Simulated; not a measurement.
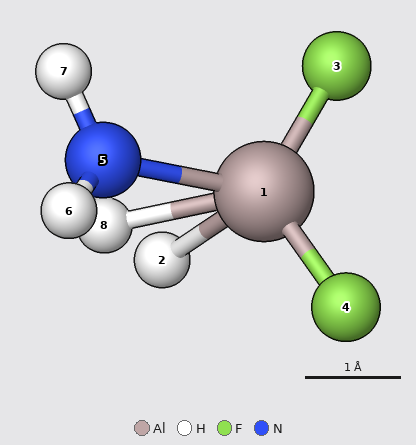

Fig. 1: The structure as given in the input (ball-and-stick view, seen at a tilt; atoms are numbered from 1 in the order of the input). Sticks mark near contacts. Bond lengths as drawn: Al–F 1.66 Å, Al–H 1.80 Å, Al–N 1.87 Å and H–N 1.02 Å.

**Molecular dynamics, with input and output: AlNH₄F₂ (part 1 of 4)**

AlNH₄F₂, computed with RKS B3LYP-D4/def2-SVP.

It belongs to a series of runs on one base structure; here: dynamics from the highest image of the converged band. Figures and captions count atoms from 1; the log counts them from 0 in places.

Input:
```yaml
crystal:
  periodic: [false, false, false]
  atoms:
    - { symbol: Al, position_ang: [0.064011, -0.358574, -0.003978] }
    - { symbol: H, position_ang: [-0.210168, 0.057232, 1.721722] }
    - { symbol: F, position_ang: [1.540543, 0.244434, -0.469194] }
    - { symbol: F, position_ang: [-1.314603, -0.009206, -0.863862] }
    - { symbol: "N", position_ang: [0.103408, -2.052008, 0.795695] }
    - { symbol: H, position_ang: [-0.67137, -2.710143, 0.703042] }
    - { symbol: H, position_ang: [0.973919, -2.568813, 0.926958] }
    - { symbol: H, position_ang: [-0.117738, -0.949023, 1.682317] }
basis:
  gaussian: { orbitals: def2-SVP }
hamiltonian:
  xc: b3lyp
  dispersion: d4
md:
  timestep: 0.5
  n_steps: 200
  ensemble: nve
  temperature: 100.0
  initial_velocities: maxwell_boltzmann
  seed: 4206
```

Launched with:
```bash
dft run input.yaml --threads 1 --pin off --max-ram 2048MiB --backend cpu --events-out ev --progress --plain --runs-dir out
```

The program's output:
```
Engine: dft, x86_64-unknown-linux-gnu
Functional definition: B3LYP
  parameter a0 = 0.2
  parameter ax = 0.72
  parameter ac = 0.81
  exchange = (1 - a0 - ax)*slater_x + ax*b88_x + a0*exact_x
  correlation = (1 - ac)*vwn_rpa_c + ac*lyp_c
818 factors; integrals over basis functions are off by at most 3.2e-4 eV
mean field evaluation 1: about -13573.9164 eV, gradient 7.0e1 eV
mean field evaluation 2: about -13558.3449 eV, gradient 1.1e2 eV
mean field evaluation 4: about -13582.6294 eV, gradient 2.9e0 eV
mean field evaluation 8: about -13582.6625 eV, gradient 1.7e-2 eV
mean field -13582.66250628 eV, -499.1536404466 hartree, gradient 2.7e-5 eV, S^2 0.000000; 0 other end points of the search recorded, 0 dependent functions left out
the calculation of the forces begins
reference -13582.66274847 eV, -499.1536493469 hartree; 21, 21 occupied and 59, 59 virtual orbitals, 818 factors
md step     0: t =     0.00 fs  T =   100.0 K  F+E_penalty+E_count = -13582.84250620 eV  E_kin = 0.077556 eV  conserved = -13582.76495020 eV  (23 SCF iters)
these checks for a lower state are left out or cut short: starts, cluster_reference, orbital_swaps, neighbouring_geometries, increment
818 factors; integrals over basis functions are off by at most 3.3e-4 eV
mean field evaluation 16: about -13582.6443 eV, gradient 8.5e-4 eV
mean field -13582.66012057 eV, -499.1535527734 hartree, gradient 5.2e-6 eV, S^2 0.000000; 0 other end points of the search recorded, 0 dependent functions left out
the calculation of the forces begins
reference -13582.66036319 eV, -499.1535616895 hartree; 21, 21 occupied and 59, 59 virtual orbitals, 818 factors
md step     1: t =     0.50 fs  T =    96.9 K  F+E_penalty+E_count = -13582.84000781 eV  E_kin = 0.075125 eV  conserved = -13582.76488315 eV  (28 SCF iters)
[... from here on the SCF iterations and repeated set-up lines of each step are left out, up to the last step ...]
md step     2: t =     1.00 fs  T =    89.1 K  F+E_penalty+E_count = -13582.83380663 eV  E_kin = 0.069068 eV  conserved = -13582.76473876 eV  (28 SCF iters)
md step     3: t =     1.50 fs  T =    79.4 K  F+E_penalty+E_count = -13582.82612205 eV  E_kin = 0.061546 eV  conserved = -13582.76457619 eV  (22 SCF iters)
md step     4: t =     2.00 fs  T =    71.0 K  F+E_penalty+E_count = -13582.81948886 eV  E_kin = 0.055037 eV  conserved = -13582.76445182 eV  (22 SCF iters)
md step     5: t =     2.50 fs  T =    66.4 K  F+E_penalty+E_count = -13582.81586248 eV  E_kin = 0.051459 eV  conserved = -13582.76440354 eV  (22 SCF iters)
md step     6: t =     3.00 fs  T =    66.5 K  F+E_penalty+E_count = -13582.81600917 eV  E_kin = 0.051566 eV  conserved = -13582.76444337 eV  (22 SCF iters)
md step     7: t =     3.50 fs  T =    70.6 K  F+E_penalty+E_count = -13582.81931199 eV  E_kin = 0.054756 eV  conserved = -13582.76455555 eV  (22 SCF iters)
md step     8: t =     4.00 fs  T =    76.5 K  F+E_penalty+E_count = -13582.82402737 eV  E_kin = 0.059328 eV  conserved = -13582.76469898 eV  (23 SCF iters)
md step     9: t =     4.50 fs  T =    81.4 K  F+E_penalty+E_count = -13582.82794570 eV  E_kin = 0.063130 eV  conserved = -13582.76481595 eV  (23 SCF iters)
md step    10: t =     5.00 fs  T =    83.1 K  F+E_penalty+E_count = -13582.82930330 eV  E_kin = 0.064453 eV  conserved = -13582.76484998 eV  (28 SCF iters)
md step    11: t =     5.50 fs  T =    81.1 K  F+E_penalty+E_count = -13582.82765317 eV  E_kin = 0.062882 eV  conserved = -13582.76477153 eV  (23 SCF iters)
md step    12: t =     6.00 fs  T =    77.0 K  F+E_penalty+E_count = -13582.82429352 eV  E_kin = 0.059692 eV  conserved = -13582.76460142 eV  (23 SCF iters)
md step    13: t =     6.50 fs  T =    74.1 K  F+E_penalty+E_count = -13582.82191350 eV  E_kin = 0.057501 eV  conserved = -13582.76441269 eV  (23 SCF iters)
md step    14: t =     7.00 fs  T =    76.3 K  F+E_penalty+E_count = -13582.82345215 eV  E_kin = 0.059153 eV  conserved = -13582.76429902 eV  (23 SCF iters)
md step    15: t =     7.50 fs  T =    85.6 K  F+E_penalty+E_count = -13582.83067003 eV  E_kin = 0.066350 eV  conserved = -13582.76432045 eV  (23 SCF iters)
md step    16: t =     8.00 fs  T =   101.6 K  F+E_penalty+E_count = -13582.84324235 eV  E_kin = 0.078778 eV  conserved = -13582.76446480 eV  (24 SCF iters)
md step    17: t =     8.50 fs  T =   121.6 K  F+E_penalty+E_count = -13582.85894362 eV  E_kin = 0.094288 eV  conserved = -13582.76465527 eV  (23 SCF iters)
md step    18: t =     9.00 fs  T =   141.9 K  F+E_penalty+E_count = -13582.87481196 eV  E_kin = 0.110014 eV  conserved = -13582.76479844 eV  (28 SCF iters)
md step    19: t =     9.50 fs  T =   159.6 K  F+E_penalty+E_count = -13582.88858452 eV  E_kin = 0.123750 eV  conserved = -13582.76483483 eV  (24 SCF iters)
md step    20: t =    10.00 fs  T =   173.9 K  F+E_penalty+E_count = -13582.89963667 eV  E_kin = 0.134876 eV  conserved = -13582.76476114 eV  (28 SCF iters)
md step    21: t =    10.50 fs  T =   186.3 K  F+E_penalty+E_count = -13582.90906819 eV  E_kin = 0.144448 eV  conserved = -13582.76461976 eV  (27 SCF iters)
md step    22: t =    11.00 fs  T =   199.3 K  F+E_penalty+E_count = -13582.91906998 eV  E_kin = 0.154597 eV  conserved = -13582.76447277 eV  (27 SCF iters)
md step    23: t =    11.50 fs  T =   216.1 K  F+E_penalty+E_count = -13582.93196170 eV  E_kin = 0.167585 eV  conserved = -13582.76437698 eV  (27 SCF iters)
md step    24: t =    12.00 fs  T =   238.4 K  F+E_penalty+E_count = -13582.94929251 eV  E_kin = 0.184925 eV  conserved = -13582.76436768 eV  (27 SCF iters)
md step    25: t =    12.50 fs  T =   266.7 K  F+E_penalty+E_count = -13582.97127171 eV  E_kin = 0.206820 eV  conserved = -13582.76445168 eV  (27 SCF iters)
md step    26: t =    13.00 fs  T =   299.2 K  F+E_penalty+E_count = -13582.99665924 eV  E_kin = 0.232054 eV  conserved = -13582.76460515 eV  (28 SCF iters)
md step    27: t =    13.50 fs  T =   333.1 K  F+E_penalty+E_count = -13583.02314550 eV  E_kin = 0.258367 eV  conserved = -13582.76477806 eV  (28 SCF iters, 3 dispersion substeps)
md step    28: t =    14.00 fs  T =   365.2 K  F+E_penalty+E_count = -13583.04814511 eV  E_kin = 0.283239 eV  conserved = -13582.76490612 eV  (27 SCF iters, 3 dispersion substeps)
md step    29: t =    14.50 fs  T =   393.1 K  F+E_penalty+E_count = -13583.06979998 eV  E_kin = 0.304867 eV  conserved = -13582.76493303 eV  (27 SCF iters, 3 dispersion substeps)
md step    30: t =    15.00 fs  T =   416.5 K  F+E_penalty+E_count = -13583.08783297 eV  E_kin = 0.322994 eV  conserved = -13582.76483920 eV  (28 SCF iters, 3 dispersion substeps)
md step    31: t =    15.50 fs  T =   437.3 K  F+E_penalty+E_count = -13583.10381382 eV  E_kin = 0.339151 eV  conserved = -13582.76466240 eV  (27 SCF iters, 3 dispersion substeps)
md step    32: t =    16.00 fs  T =   459.1 K  F+E_penalty+E_count = -13583.12054024 eV  E_kin = 0.356048 eV  conserved = -13582.76449178 eV  (27 SCF iters, 3 dispersion substeps)
md step    33: t =    16.50 fs  T =   485.1 K  F+E_penalty+E_count = -13583.14066397 eV  E_kin = 0.376240 eV  conserved = -13582.76442358 eV  (27 SCF iters, 3 dispersion substeps)
md step    34: t =    17.00 fs  T =   516.7 K  F+E_penalty+E_count = -13583.16523024 eV  E_kin = 0.400727 eV  conserved = -13582.76450327 eV  (27 SCF iters, 3 dispersion substeps)
md step    35: t =    17.50 fs  T =   552.3 K  F+E_penalty+E_count = -13583.19299785 eV  E_kin = 0.428303 eV  conserved = -13582.76469470 eV  (27 SCF iters, 3 dispersion substeps)
md step    36: t =    18.00 fs  T =   588.1 K  F+E_penalty+E_count = -13583.22099685 eV  E_kin = 0.456095 eV  conserved = -13582.76490174 eV  (27 SCF iters, 3 dispersion substeps)
md step    37: t =    18.50 fs  T =   620.2 K  F+E_penalty+E_count = -13583.24599213 eV  E_kin = 0.480965 eV  conserved = -13582.76502757 eV  (24 SCF iters, 3 dispersion substeps)
md step    38: t =    19.00 fs  T =   645.9 K  F+E_penalty+E_count = -13583.26597659 eV  E_kin = 0.500951 eV  conserved = -13582.76502552 eV  (27 SCF iters, 3 dispersion substeps)
md step    39: t =    19.50 fs  T =   665.3 K  F+E_penalty+E_count = -13583.28091811 eV  E_kin = 0.516006 eV  conserved = -13582.76491258 eV  (27 SCF iters, 3 dispersion substeps)
md step    40: t =    20.00 fs  T =   680.5 K  F+E_penalty+E_count = -13583.29252887 eV  E_kin = 0.527780 eV  conserved = -13582.76474921 eV  (27 SCF iters, 3 dispersion substeps)
md step    41: t =    20.50 fs  T =   694.6 K  F+E_penalty+E_count = -13583.30334441 eV  E_kin = 0.538739 eV  conserved = -13582.76460545 eV  (27 SCF iters, 3 dispersion substeps)
md step    42: t =    21.00 fs  T =   710.6 K  F+E_penalty+E_count = -13583.31561767 eV  E_kin = 0.551084 eV  conserved = -13582.76453360 eV  (27 SCF iters, 3 dispersion substeps)
md step    43: t =    21.50 fs  T =   729.7 K  F+E_penalty+E_count = -13583.33046751 eV  E_kin = 0.565913 eV  conserved = -13582.76455434 eV  (27 SCF iters, 3 dispersion substeps)
md step    44: t =    22.00 fs  T =   751.6 K  F+E_penalty+E_count = -13583.34753174 eV  E_kin = 0.582877 eV  conserved = -13582.76465455 eV  (27 SCF iters, 3 dispersion substeps)
md step    45: t =    22.50 fs  T =   774.1 K  F+E_penalty+E_count = -13583.36517155 eV  E_kin = 0.600376 eV  conserved = -13582.76479600 eV  (27 SCF iters, 3 dispersion substeps)
md step    46: t =    23.00 fs  T =   794.5 K  F+E_penalty+E_count = -13583.38109834 eV  E_kin = 0.616170 eV  conserved = -13582.76492830 eV  (27 SCF iters, 3 dispersion substeps)
md step    47: t =    23.50 fs  T =   810.0 K  F+E_penalty+E_count = -13583.39319640 eV  E_kin = 0.628193 eV  conserved = -13582.76500349 eV  (27 SCF iters, 3 dispersion substeps)
md step    48: t =    24.00 fs  T =   819.2 K  F+E_penalty+E_count = -13583.40029487 eV  E_kin = 0.635306 eV  conserved = -13582.76498870 eV  (27 SCF iters, 3 dispersion substeps)
md step    49: t =    24.50 fs  T =   822.4 K  F+E_penalty+E_count = -13583.40267246 eV  E_kin = 0.637793 eV  conserved = -13582.76487968 eV  (27 SCF iters, 3 dispersion substeps)
md step    50: t =    25.00 fs  T =   821.8 K  F+E_penalty+E_count = -13583.40208790 eV  E_kin = 0.637376 eV  conserved = -13582.76471213 eV  (27 SCF iters, 3 dispersion substeps)
md step    51: t =    25.50 fs  T =   820.9 K  F+E_penalty+E_count = -13583.40118346 eV  E_kin = 0.636625 eV  conserved = -13582.76455882 eV  (27 SCF iters, 3 dispersion substeps)
md step    52: t =    26.00 fs  T =   822.4 K  F+E_penalty+E_count = -13583.40234943 eV  E_kin = 0.637853 eV  conserved = -13582.76449658 eV  (22 SCF iters, 3 dispersion substeps)
md step    53: t =    26.50 fs  T =   827.8 K  F+E_penalty+E_count = -13583.40655528 eV  E_kin = 0.641997 eV  conserved = -13582.76455874 eV  (23 SCF iters, 3 dispersion substeps)
md step    54: t =    27.00 fs  T =   835.7 K  F+E_penalty+E_count = -13583.41285286 eV  E_kin = 0.648143 eV  conserved = -13582.76470943 eV  (28 SCF iters, 3 dispersion substeps)
md step    55: t =    27.50 fs  T =   843.3 K  F+E_penalty+E_count = -13583.41891419 eV  E_kin = 0.654047 eV  conserved = -13582.76486713 eV  (28 SCF iters, 3 dispersion substeps)
md step    56: t =    28.00 fs  T =   847.5 K  F+E_penalty+E_count = -13583.42226879 eV  E_kin = 0.657313 eV  conserved = -13582.76495546 eV  (24 SCF iters, 3 dispersion substeps)
md step    57: t =    28.50 fs  T =   846.5 K  F+E_penalty+E_count = -13583.42148641 eV  E_kin = 0.656545 eV  conserved = -13582.76494153 eV  (27 SCF iters, 3 dispersion substeps)
md step    58: t =    29.00 fs  T =   840.5 K  F+E_penalty+E_count = -13583.41671612 eV  E_kin = 0.651876 eV  conserved = -13582.76483997 eV  (27 SCF iters, 3 dispersion substeps)
md step    59: t =    29.50 fs  T =   831.4 K  F+E_penalty+E_count = -13583.40949220 eV  E_kin = 0.644799 eV  conserved = -13582.76469295 eV  (28 SCF iters, 3 dispersion substeps)
md step    60: t =    30.00 fs  T =   822.0 K  F+E_penalty+E_count = -13583.40208935 eV  E_kin = 0.637541 eV  conserved = -13582.76454862 eV  (28 SCF iters, 3 dispersion substeps)
md step    61: t =    30.50 fs  T =   815.3 K  F+E_penalty+E_count = -13583.39675543 eV  E_kin = 0.632305 eV  conserved = -13582.76445076 eV  (22 SCF iters, 3 dispersion substeps)
md step    62: t =    31.00 fs  T =   813.0 K  F+E_penalty+E_count = -13583.39500129 eV  E_kin = 0.630567 eV  conserved = -13582.76443434 eV  (22 SCF iters, 3 dispersion substeps)
md step    63: t =    31.50 fs  T =   815.6 K  F+E_penalty+E_count = -13583.39704135 eV  E_kin = 0.632524 eV  conserved = -13582.76451731 eV  (23 SCF iters, 3 dispersion substeps)
md step    64: t =    32.00 fs  T =   821.2 K  F+E_penalty+E_count = -13583.40154099 eV  E_kin = 0.636859 eV  conserved = -13582.76468175 eV  (27 SCF iters, 3 dispersion substeps)
md step    65: t =    32.50 fs  T =   826.6 K  F+E_penalty+E_count = -13583.40592897 eV  E_kin = 0.641064 eV  conserved = -13582.76486506 eV  (27 SCF iters, 3 dispersion substeps)
md step    66: t =    33.00 fs  T =   828.3 K  F+E_penalty+E_count = -13583.40739295 eV  E_kin = 0.642416 eV  conserved = -13582.76497725 eV  (28 SCF iters, 3 dispersion substeps)
md step    67: t =    33.50 fs  T =   824.3 K  F+E_penalty+E_count = -13583.40426717 eV  E_kin = 0.639321 eV  conserved = -13582.76494624 eV  (28 SCF iters, 3 dispersion substeps)
md step    68: t =    34.00 fs  T =   815.3 K  F+E_penalty+E_count = -13583.39710160 eV  E_kin = 0.632332 eV  conserved = -13582.76476958 eV  (28 SCF iters, 3 dispersion substeps)
md step    69: t =    34.50 fs  T =   804.8 K  F+E_penalty+E_count = -13583.38866253 eV  E_kin = 0.624133 eV  conserved = -13582.76453000 eV  (28 SCF iters, 3 dispersion substeps)
md step    70: t =    35.00 fs  T =   797.2 K  F+E_penalty+E_count = -13583.38265067 eV  E_kin = 0.618295 eV  conserved = -13582.76435575 eV  (28 SCF iters, 3 dispersion substeps)
md step    71: t =    35.50 fs  T =   796.1 K  F+E_penalty+E_count = -13583.38174328 eV  E_kin = 0.617398 eV  conserved = -13582.76434540 eV  (21 SCF iters, 3 dispersion substeps)
md step    72: t =    36.00 fs  T =   801.5 K  F+E_penalty+E_count = -13583.38610050 eV  E_kin = 0.621595 eV  conserved = -13582.76450596 eV  (28 SCF iters, 3 dispersion substeps)
md step    73: t =    36.50 fs  T =   810.4 K  F+E_penalty+E_count = -13583.39325601 eV  E_kin = 0.628505 eV  conserved = -13582.76475070 eV  (29 SCF iters, 3 dispersion substeps)
md step    74: t =    37.00 fs  T =   818.1 K  F+E_penalty+E_count = -13583.39942987 eV  E_kin = 0.634476 eV  conserved = -13582.76495432 eV  (28 SCF iters, 3 dispersion substeps)
md step    75: t =    37.50 fs  T =   820.6 K  F+E_penalty+E_count = -13583.40144407 eV  E_kin = 0.636421 eV  conserved = -13582.76502298 eV  (24 SCF iters, 3 dispersion substeps)
md step    76: t =    38.00 fs  T =   816.5 K  F+E_penalty+E_count = -13583.39818867 eV  E_kin = 0.633254 eV  conserved = -13582.76493454 eV  (28 SCF iters, 3 dispersion substeps)
md step    77: t =    38.50 fs  T =   807.5 K  F+E_penalty+E_count = -13583.39099005 eV  E_kin = 0.626251 eV  conserved = -13582.76473954 eV  (28 SCF iters, 3 dispersion substeps)
md step    78: t =    39.00 fs  T =   797.2 K  F+E_penalty+E_count = -13583.38284649 eV  E_kin = 0.618315 eV  conserved = -13582.76453193 eV  (28 SCF iters, 3 dispersion substeps)
md step    79: t =    39.50 fs  T =   789.9 K  F+E_penalty+E_count = -13583.37698185 eV  E_kin = 0.612579 eV  conserved = -13582.76440329 eV  (27 SCF iters, 3 dispersion substeps)
md step    80: t =    40.00 fs  T =   787.8 K  F+E_penalty+E_count = -13583.37541285 eV  E_kin = 0.611009 eV  conserved = -13582.76440392 eV  (21 SCF iters, 3 dispersion substeps)
md step    81: t =    40.50 fs  T =   791.2 K  F+E_penalty+E_count = -13583.37815214 eV  E_kin = 0.613626 eV  conserved = -13582.76452585 eV  (28 SCF iters, 3 dispersion substeps)
md step    82: t =    41.00 fs  T =   797.6 K  F+E_penalty+E_count = -13583.38331998 eV  E_kin = 0.618607 eV  conserved = -13582.76471295 eV  (28 SCF iters, 3 dispersion substeps)
md step    83: t =    41.50 fs  T =   803.4 K  F+E_penalty+E_count = -13583.38800719 eV  E_kin = 0.623117 eV  conserved = -13582.76488978 eV  (28 SCF iters, 3 dispersion substeps)
md step    84: t =    42.00 fs  T =   805.2 K  F+E_penalty+E_count = -13583.38946788 eV  E_kin = 0.624481 eV  conserved = -13582.76498664 eV  (28 SCF iters, 3 dispersion substeps)
md step    85: t =    42.50 fs  T =   801.0 K  F+E_penalty+E_count = -13583.38621832 eV  E_kin = 0.621257 eV  conserved = -13582.76496125 eV  (28 SCF iters, 3 dispersion substeps)
md step    86: t =    43.00 fs  T =   791.5 K  F+E_penalty+E_count = -13583.37868652 eV  E_kin = 0.613869 eV  conserved = -13582.76481736 eV  (28 SCF iters, 3 dispersion substeps)
md step    87: t =    43.50 fs  T =   779.4 K  F+E_penalty+E_count = -13583.36912437 eV  E_kin = 0.604510 eV  conserved = -13582.76461428 eV  (29 SCF iters, 3 dispersion substeps)
md step    88: t =    44.00 fs  T =   768.8 K  F+E_penalty+E_count = -13583.36066466 eV  E_kin = 0.596215 eV  conserved = -13582.76445004 eV  (28 SCF iters, 3 dispersion substeps)
md step    89: t =    44.50 fs  T =   762.6 K  F+E_penalty+E_count = -13583.35581525 eV  E_kin = 0.591404 eV  conserved = -13582.76441110 eV  (28 SCF iters, 3 dispersion substeps)
md step    90: t =    45.00 fs  T =   761.6 K  F+E_penalty+E_count = -13583.35515627 eV  E_kin = 0.590640 eV  conserved = -13582.76451654 eV  (28 SCF iters, 3 dispersion substeps)
md step    91: t =    45.50 fs  T =   763.8 K  F+E_penalty+E_count = -13583.35706449 eV  E_kin = 0.592362 eV  conserved = -13582.76470227 eV  (28 SCF iters, 3 dispersion substeps)
md step    92: t =    46.00 fs  T =   765.7 K  F+E_penalty+E_count = -13583.35867956 eV  E_kin = 0.593815 eV  conserved = -13582.76486500 eV  (28 SCF iters, 3 dispersion substeps)
md step    93: t =    46.50 fs  T =   764.0 K  F+E_penalty+E_count = -13583.35746399 eV  E_kin = 0.592535 eV  conserved = -13582.76492928 eV  (24 SCF iters, 3 dispersion substeps)
md step    94: t =    47.00 fs  T =   757.5 K  F+E_penalty+E_count = -13583.35236330 eV  E_kin = 0.587478 eV  conserved = -13582.76488541 eV  (29 SCF iters, 3 dispersion substeps)
md step    95: t =    47.50 fs  T =   746.9 K  F+E_penalty+E_count = -13583.34400562 eV  E_kin = 0.579233 eV  conserved = -13582.76477250 eV  (28 SCF iters, 3 dispersion substeps)
md step    96: t =    48.00 fs  T =   734.3 K  F+E_penalty+E_count = -13583.33413335 eV  E_kin = 0.569491 eV  conserved = -13582.76464252 eV  (28 SCF iters, 3 dispersion substeps)
md step    97: t =    48.50 fs  T =   722.4 K  F+E_penalty+E_count = -13583.32480572 eV  E_kin = 0.560270 eV  conserved = -13582.76453531 eV  (28 SCF iters, 3 dispersion substeps)
md step    98: t =    49.00 fs  T =   713.4 K  F+E_penalty+E_count = -13583.31775099 eV  E_kin = 0.553275 eV  conserved = -13582.76447634 eV  (22 SCF iters, 3 dispersion substeps)
md step    99: t =    49.50 fs  T =   708.4 K  F+E_penalty+E_count = -13583.31392651 eV  E_kin = 0.549443 eV  conserved = -13582.76448335 eV  (22 SCF iters, 3 dispersion substeps)
md step   100: t =    50.00 fs  T =   707.4 K  F+E_penalty+E_count = -13583.31323073 eV  E_kin = 0.548668 eV  conserved = -13582.76456226 eV  (22 SCF iters, 3 dispersion substeps)
md step   101: t =    50.50 fs  T =   708.8 K  F+E_penalty+E_count = -13583.31442107 eV  E_kin = 0.549723 eV  conserved = -13582.76469765 eV  (22 SCF iters, 3 dispersion substeps)
```

Time and hardware: the B3LYP-D4/def2-SVP dynamics run behind this (8 atoms in its input) took 7.7 min of wall time on one thread of AMD EPYC 7R43 (Zen 3), with a peak memory of 0.19 GiB. The host was shared with other jobs. The program was a development build.
